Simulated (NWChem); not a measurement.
# C3H2F4 (2,3,3,3-tetrafluoropropene) at HF/3-21G, part 2 of 2

NWChem 7.3.0. Earlier steps stand in the parts before.

**3. The doublet cation: a structure relaxation at UHF/3-21G**

c3h2f4.nw reads:

```
start c3h2f4
title "C3H2F4"
memory total 2200 mb
charge 1

geometry units angstroms noautosym
  C      0.141300    -0.942200     1.073600
  C     -0.034700    -0.525700    -0.161700
  F     -0.225800    -1.353100    -1.186000
  C     -0.050500     0.909300    -0.615200
  F     -1.218900     1.216800    -1.184200
  F      0.143300     1.739700     0.407600
  F      0.905600     1.134000    -1.519800
  H      0.136100    -1.999400     1.302000
  H      0.292200    -0.225700     1.866800
end

basis spherical bse
  * library 3-21G
end

scf
  doublet
  uhf
  thresh 1e-07
  maxiter 80
  print low
end

driver
  maxiter 60
end

freq
  temp 2 298.15 500
end

task scf optimize
task scf frequencies
```

The run is started by

```
$ nwchem c3h2f4.nw > c3h2f4.out
```

Standard output:

```text
Northwest Computational Chemistry Package (NWChem) 7.3.0
             --------------------------------------------------------

           Job information
           ---------------

    nwchem branch   = 7.3.0
    use scalapack   = T
    input           = c3h2f4.nw
    prefix          = c3h2f4.
    data base       = ./c3h2f4.db
    status          = startup
    nproc           =        1

           Memory information
           ------------------

    heap     =     72089594 doubles =      550.0 Mbytes
    stack    =     72089599 doubles =      550.0 Mbytes
    global   =    144179200 doubles =     1100.0 Mbytes (distinct from heap & stack)
    total    =    288358393 doubles =     2200.0 Mbytes
    verify   = yes
    hardfail = no

           Directory information
           ---------------------

  0 permanent = .
  0 scratch   = .

                                NWChem Input Module
                                -------------------

                                      C3H2F4
                                      ------

 Scaling coordinates for geometry "geometry" by  1.889725989
 (inverse scale =  0.529177249)

          ------
          auto-z
          ------
  no constraints, skipping    0.0000000000000000
  no constraints, skipping    0.0000000000000000

                             Geometry "geometry" -> ""
                             -------------------------

 Output coordinates in angstroms (scale by  1.889725989 to convert to a.u.)

  No.       Tag          Charge          X              Y              Z
 ---- ---------------- ---------- -------------- -------------- --------------
    1 C                    6.0000     0.19125179    -1.28255536     1.54489643
    2 C                    6.0000     0.01525179    -0.86605536     0.30959643
    3 F                    9.0000    -0.17584821    -1.69345536    -0.71470357
[... 5 lines of this table left out ...]
    9 H                    1.0000     0.34215179    -0.56605536     2.33809643

      Atomic Mass
      -----------

      C                 12.000000
      F                 18.998400
      H                  1.007825

 Effective nuclear repulsion energy (a.u.)     334.1960605163

            Nuclear Dipole moment (a.u.)
            ----------------------------
        X                 Y               Z
 ---------------- ---------------- ----------------
     0.0000000000    -0.0000000000     0.0000000000

                                Z-matrix (autoz)
                                --------

 Units are Angstrom for bonds and degrees for angles

      Type          Name      I     J     K     L     M      Value
      ----------- --------  ----- ----- ----- ----- ----- ----------
    1 Stretch                  1     2                       1.31545
    2 Stretch                  1     8                       1.08160
    3 Stretch                  1     9                       1.07949
    4 Stretch                  2     3                       1.33053
    5 Stretch                  2     4                       1.50504
    6 Stretch                  4     5                       1.33547
    7 Stretch                  4     6                       1.33163
    8 Stretch                  4     7                       1.33526
    9 Bend                     1     2     3               123.04249
   10 Bend                     1     2     4               125.89158
   11 Bend                     2     1     8               120.47322
   12 Bend                     2     1     9               119.90519
   13 Bend                     2     4     5               110.92278
   14 Bend                     2     4     6               111.19910
   15 Bend                     2     4     7               110.92039
   16 Bend                     3     2     4               111.06593
   17 Bend                     5     4     6               108.11929
   18 Bend                     5     4     7               107.40155
   19 Bend                     6     4     7               108.13174
   20 Bend                     8     1     9               119.62158
   21 Torsion                  1     2     4     5        -120.20619
   22 Torsion                  1     2     4     6           0.15181
   23 Torsion                  1     2     4     7         120.52393
   24 Torsion                  3     2     1     8           0.00032
   25 Torsion                  3     2     1     9        -179.99984
   26 Torsion                  3     2     4     5          59.77046
   27 Torsion                  3     2     4     6        -179.87155
   28 Torsion                  3     2     4     7         -59.49942
   29 Torsion                  4     2     1     8         179.97433
   30 Torsion                  4     2     1     9          -0.02584

            XYZ format geometry
            -------------------
     9
 geometry
 C                     0.19125179    -1.28255536     1.54489643
 C                     0.01525179    -0.86605536     0.30959643
 F                    -0.17584821    -1.69345536    -0.71470357
[... 5 lines of this table left out ...]
 H                     0.34215179    -0.56605536     2.33809643

[... 108 lines left out ...]
            Nuclear Dipole moment (a.u.)
[... 43 lines left out ...]
      Two electron energy =    513.861735220165
[... 69 lines left out ...]
       Final UHF  results
[... 5 lines left out ...]
 Nuclear repulsion energy =    333.922930692308
[... 72 lines left out ...]
       Final UHF  results
[... 5 lines left out ...]
 Nuclear repulsion energy =    333.906413611249
[... 71 lines left out ...]
      One electron energy =  -1354.951812626941
[... 11 lines left out ...]
 new step= 0.85                   predicted energy=   -509.352618
[... 66 lines left out ...]
      One electron energy =  -1355.200105096838
[... 69 lines left out ...]
       Final UHF  results
[... 5 lines left out ...]
 Nuclear repulsion energy =    332.971350550832
[... 72 lines left out ...]
       Final UHF  results
[... 5 lines left out ...]
 Nuclear repulsion energy =    332.993814839159
[... 67 lines left out ...]
      One electron energy =  -1354.698944237843
[... 11 lines left out ...]
 new step= 0.89                   predicted energy=   -509.352674
[... 62 lines left out ...]
      One electron energy =  -1354.709958528543
[... 66 lines left out ...]
       Final UHF  results
[... 5 lines left out ...]
 Nuclear repulsion energy =    332.945034440766
[... 67 lines left out ...]
       Final UHF  results
[... 5 lines left out ...]
 Nuclear repulsion energy =    332.945994546560
[... 82 lines left out ...]
            Nuclear Dipole moment (a.u.)
[... 93 lines left out ...]
      One electron energy =  -1354.705448277597
[... 40 lines left out ...]
       Convergence  1.0D-04
[... 17 lines left out ...]
 d_dipole_x/<atom=   1,x> =     0.1293     [    0.6212]
[... 3 lines left out ...]
 d_dipole_x/<atom=   2,y> =     0.1131     [    0.5435]
[... 3 lines left out ...]
 d_dipole_x/<atom=   3,z> =    -0.1161     [   -0.5577]
[... 3 lines left out ...]
 d_dipole_x/<atom=   5,x> =    -0.5550     [   -2.6658]
[... 3 lines left out ...]
 d_dipole_x/<atom=   6,y> =    -0.0157     [   -0.0756]
[... 3 lines left out ...]
 d_dipole_x/<atom=   7,z> =     0.1328     [    0.6380]
[... 3 lines left out ...]
 d_dipole_x/<atom=   9,x> =     0.1706     [    0.8193]
[... 4 lines left out ...]
 d_dipole_y/<atom=   1,x> =     0.0055     [    0.0265]
[... 3 lines left out ...]
 d_dipole_y/<atom=   2,y> =     0.5160     [    2.4786]
[... 3 lines left out ...]
 d_dipole_y/<atom=   3,z> =    -0.0780     [   -0.3748]
[... 3 lines left out ...]
 d_dipole_y/<atom=   5,x> =     0.0742     [    0.3562]
[... 3 lines left out ...]
 d_dipole_y/<atom=   6,y> =    -0.5641     [   -2.7095]
[... 3 lines left out ...]
 d_dipole_y/<atom=   7,z> =     0.0851     [    0.4088]
[... 3 lines left out ...]
 d_dipole_y/<atom=   9,x> =     0.0032     [    0.0154]
[... 4 lines left out ...]
 d_dipole_z/<atom=   1,x> =    -0.0354     [   -0.1703]
[... 3 lines left out ...]
 d_dipole_z/<atom=   2,y> =     0.6986     [    3.3554]
[... 3 lines left out ...]
 d_dipole_z/<atom=   3,z> =    -0.8184     [   -3.9307]
[... 3 lines left out ...]
 d_dipole_z/<atom=   5,x> =    -0.1241     [   -0.5960]
[... 3 lines left out ...]
 d_dipole_z/<atom=   6,y> =    -0.0460     [   -0.2212]
[... 3 lines left out ...]
 d_dipole_z/<atom=   7,z> =    -0.5030     [   -2.4162]
[... 3 lines left out ...]
 d_dipole_z/<atom=   9,x> =     0.0235     [    0.1126]
[... 101 lines left out ...]
 Normal Eigenvalue ||         Derivative Dipole Moments (debye/angs)
[... 26 lines left out ...]
          --------------------------------------------------------
          MASS-WEIGHTED PROJECTED HESSIAN (Hartree/Bohr/Bohr/Kamu)
          --------------------------------------------------------

               1            2            3            4            5            6            7            8            9           10
   ----- ----- ----- ----- -----
    1    1.39167D+01
    2    1.97999D+00  6.48732D+01
    3    7.78170D+00 -1.97200D-01  6.27215D+01
    4   -7.25732D+00  1.03106D+00 -3.70885D+00  1.82113D+01
[... 22 lines of this table left out ...]
   27   -9.73524D+00 -4.31285D+01 -6.62447D+01 -1.71112D+00 -7.48575D+00 -6.33101D+00 -1.70789D-01  8.20313D-01 -2.49976D-01 -1.96632D-01

              11           12           13           14           15           16           17           18           19           20
   ----- ----- ----- ----- -----
   11    4.93304D+01
   12    3.62934D+00  6.27482D+01
   13    4.71396D+00 -7.95861D+00  2.32947D+01
   14   -7.36522D+00  2.77379D+00 -5.17742D+00  4.93300D+00
[... 12 lines of this table left out ...]
   27    2.69523D-01 -1.50531D+00  1.62703D-01 -1.17747D-01  1.48069D-01  1.44878D-01  2.70144D-02  7.53040D-01 -1.00096D-01 -7.07134D-02

              21           22           23           24           25           26           27
   ----- ----- ----- ----- -----
   21    1.51639D+01
   22   -8.50782D-02  2.27171D+01
   23   -7.03106D-02  2.15162D+00  3.78741D+02
   24   -5.45684D-02  5.87444D+00 -7.45842D+01  7.79839D+01
   25    9.75686D-02  1.45017D+01  1.37482D-01 -1.01425D+00  2.99476D+01
   26   -9.33171D-02 -4.16040D+00 -9.07116D+00 -2.08697D+01  3.31610D+01  2.20758D+02
   27    1.70141D-01  4.89022D-02  6.75474D+00  1.32990D+01  3.99674D+01  1.64106D+02  2.38761D+02

 center of mass
 --------------
 x =  -0.01172118 y =   0.05644310 z =  -0.08924128

 moments of inertia (a.u.)
 ------------------
         895.789554951317          -7.026667565550         -25.534565452513
          -7.026667565550         505.605446525770          51.855121793350
         -25.534565452513          51.855121793350         723.054433387677

 Rotational Constants
 --------------------
 A=   0.121895 cm-1  (  0.175376 K)
 B=   0.082404 cm-1  (  0.118558 K)
 C=   0.066887 cm-1  (  0.096233 K)

 Temperature                      =   298.15K
 frequency scaling parameter      =   1.0000

 Zero-Point correction to Energy  =   32.869 kcal/mol  (  0.052379 au)
 Thermal correction to Energy     =   36.887 kcal/mol  (  0.058783 au)
 Thermal correction to Enthalpy   =   37.479 kcal/mol  (  0.059727 au)

 Total Entropy                    =   82.274 cal/mol-K
   - Translational                =   40.091 cal/mol-K (mol. weight = 114.0093)
   - Rotational                   =   27.264 cal/mol-K (symmetry #  =        1)
   - Vibrational                  =   14.920 cal/mol-K

 Cv (constant volume heat capacity) =   21.458 cal/mol-K
   - Translational                  =    2.979 cal/mol-K
   - Rotational                     =    2.979 cal/mol-K
   - Vibrational                    =   15.499 cal/mol-K

 Temperature                      =   500.00K
 frequency scaling parameter      =   1.0000

 Zero-Point correction to Energy  =   32.869 kcal/mol  (  0.052379 au)
 Thermal correction to Energy     =   42.072 kcal/mol  (  0.067047 au)
 Thermal correction to Enthalpy   =   43.066 kcal/mol  (  0.068629 au)

 Total Entropy                    =   96.407 cal/mol-K
   - Translational                =   42.658 cal/mol-K (mol. weight = 114.0093)
   - Rotational                   =   28.804 cal/mol-K (symmetry #  =        1)
   - Vibrational                  =   24.944 cal/mol-K

 Cv (constant volume heat capacity) =   29.397 cal/mol-K
   - Translational                  =    2.979 cal/mol-K
   - Rotational                     =    2.979 cal/mol-K
   - Vibrational                    =   23.438 cal/mol-K

          -------------------------------------------------
          NORMAL MODE EIGENVECTORS IN CARTESIAN COORDINATES
          -------------------------------------------------
             (Projected Frequencies expressed in cm-1)

                    1           2           3           4           5           6

 P.Frequency       -0.00       -0.00       -0.00       -0.00       -0.00       -0.00

           1    -0.10095     0.00080     0.12352     0.07091    -0.01042     0.05441
[... 25 lines of this table left out ...]
          27     0.06189     0.00858     0.00327     0.03302     0.07693     0.00760

                    7           8           9          10          11          12

 P.Frequency       23.49      218.05      240.03      376.10      434.56      447.63

           1     0.15058     0.07082     0.00246    -0.00791    -0.00716    -0.00607
[... 25 lines of this table left out ...]
          27    -0.03761     0.00272    -0.05808     0.10378    -0.11394     0.10141

                   13          14          15          16          17          18

 P.Frequency      523.28      594.85      632.20      721.21      818.55     1106.23

           1     0.01318     0.00956     0.01716     0.01384     0.01004     0.02042
[... 25 lines of this table left out ...]
          27    -0.03267    -0.08501     0.06030    -0.03617     0.01610     0.48894

                   19          20          21          22          23          24

 P.Frequency     1151.77     1237.76     1452.27     1475.00     1494.68     1604.20

           1    -0.14157    -0.00242     0.00749    -0.00184     0.00519    -0.00450
[... 25 lines of this table left out ...]
          27    -0.09010     0.05795     0.00188     0.05997     0.04679     0.43596

                   25          26          27

 P.Frequency     1693.52     3317.64     3439.88

           1    -0.01955    -0.00788     0.00862
[... 25 lines of this table left out ...]
          27     0.10762     0.45018    -0.51797

 ----------------------------------------------------------------------------
 Normal Eigenvalue ||    Projected Derivative Dipole Moments (debye/angs)
  Mode   [cm**-1]  ||      [d/dqX]             [d/dqY]           [d/dqZ]
 ------ ---------- || ------------------ ------------------ -----------------
    1       -0.000 ||      -0.377              -0.120             0.183
    2       -0.000 ||       0.007              -0.381             0.066
    3       -0.000 ||       0.491               0.038             0.029
[... 23 lines of this table left out ...]
   27     3439.878 ||       0.123               1.224             0.486
 ----------------------------------------------------------------------------

 ----------------------------------------------------------------------------
 Normal Eigenvalue ||           Projected Infra Red Intensities
  Mode   [cm**-1]  || [atomic units] [(debye/angs)**2] [(KM/mol)] [arbitrary]
 ------ ---------- || -------------- ----------------- ---------- -----------
    1       -0.000 ||    0.008226           0.190         8.019       1.534
    2       -0.000 ||    0.006468           0.149         6.305       1.206
    3       -0.000 ||    0.010543           0.243        10.278       1.966
[... 23 lines of this table left out ...]
   27     3439.878 ||    0.075866           1.750        73.958      14.144
 ----------------------------------------------------------------------------

 vib:animation  F

 Task  times  cpu:        7.4s     wall:        7.4s
 Total times  cpu:       33.0s     wall:       33.0s
```

Wall time 34 s (1 thread of Intel Xeon 6975P-C (Granite Rapids), shared host); peak memory 0.12 GiB.

The path in brief:

| step | energy from the first frame kept (eV) |
| --- | --- |
| 0 | 0.0000 |
| 1 | -0.2898 |
| 2 | -0.3025 |
| 3 | -0.3039 |
| 4 | -0.3040 |
| 5 | -0.3041 |

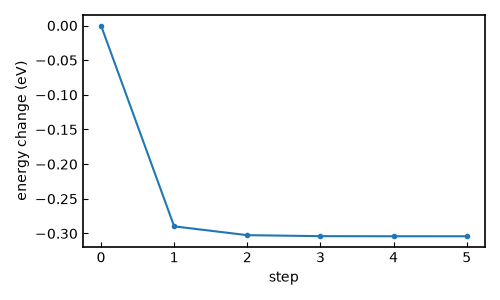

Energy along the run.

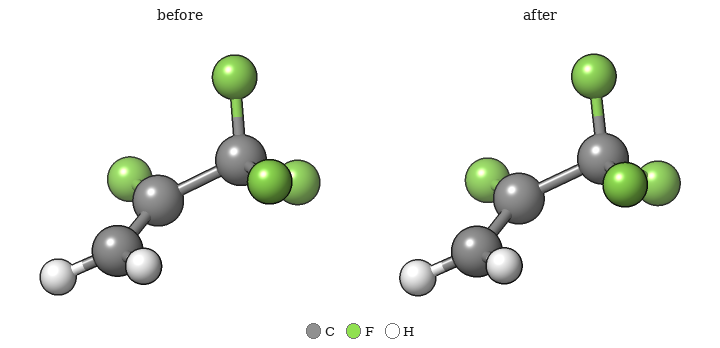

Before and after, at one scale.

After the run. Bond lengths: C1–C2 1.391 Å, C2–F3 1.291 Å, C2–C4 1.528 Å, C4–F5 1.329 Å, C4–F6 1.333 Å, C4–F7 1.329 Å, C1–H8 1.074 Å, C1–H9 1.072 Å. Some angles: C1–C2–F3 120.7°, C1–C2–C4 123.2°, F3–C2–C4 116.0°, C2–C4–F5 108.3°, C2–C4–F6 107.5°, C2–C4–F7 108.3°, F5–C4–F6 110.9°, F5–C4–F7 110.7°, F6–C4–F7 110.9°, C2–C1–H8 120.1°.

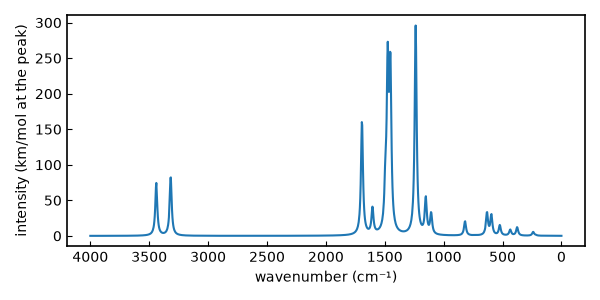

Harmonic infrared spectrum, unscaled, lines broadened by 10 cm⁻¹.

**4. Outcome**

The summary covers parts 1 to 2.

Level: HF/3-21G.

| quantity | value |
| --- | --- |
| run 1, HF/3-21G: total energy at the end | -509.72648 Eh |
| run 1, HF/3-21G: lowest harmonic wavenumber | 61 cm⁻¹ |
| run 1, HF/3-21G: highest harmonic wavenumber | 3476 cm⁻¹ |
| run 1, HF/3-21G: zero-point energy | 142.8 kJ/mol |
| run 1, HF/3-21G: ideal-gas entropy at 298.15 K (symmetry number 1 as used) | 79.2 cal/(mol K) |
| doublet cation: total energy at the end | -509.35267 Eh |
| doublet cation: ⟨S²⟩ | 0.754 |
| doublet cation: lowest harmonic wavenumber | 23 cm⁻¹ |
| doublet cation: highest harmonic wavenumber | 3440 cm⁻¹ |
| doublet cation: zero-point energy | 137.5 kJ/mol |
| adiabatic ionisation energy (to the doublet cation, no zero-point term) | 10.172 eV |

In words: The adiabatic ionisation energy (to the doublet cation, no zero-point term) is 10.17 eV (235 kcal/mol). All 21 modes (run 1, HF/3-21G) are real, so the shape is a minimum at this level. The optimisation (run 1, HF/3-21G) took 6 steps and changed the energy by -0.060 eV. All 21 modes (doublet cation) are real, though the softest (23 cm⁻¹) is within numerical noise. The optimisation (doublet cation) took 6 steps and changed the energy by -0.304 eV.
